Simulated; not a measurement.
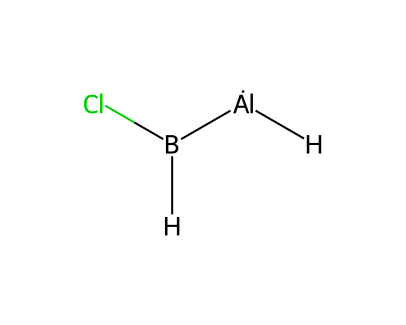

The drawing above gives the connectivity. The species is neutral and a spin doublet. The computed structure is the end point of a PBE0-D4/def2-TZVP optimisation. No frequency run is at hand to confirm it as a minimum.

What does the molecule look like in three dimensions?

The molecule is AlBClH2. As SMILES it reads `[AlH][BH]Cl`. Among its groups: B–H bond. This geometry has C1 symmetry. It is an open-shell species. Coordination: 1 Al bent; 1 B trigonal planar.

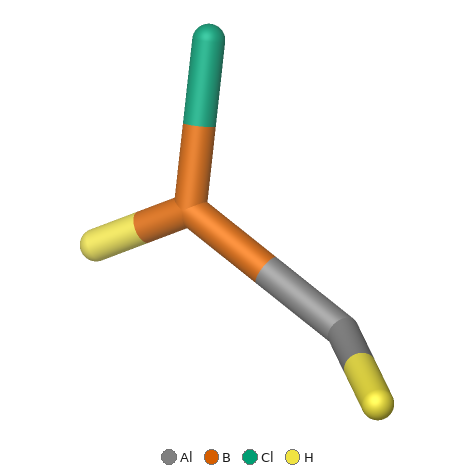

Timing: the PBE0-D4/def2-TZVP relaxation behind this (5 atoms in its input) needed 1.7 min of wall time on 2 threads of Arm Neoverse N1. The host was shared, so the time is rough. The program was a development build.
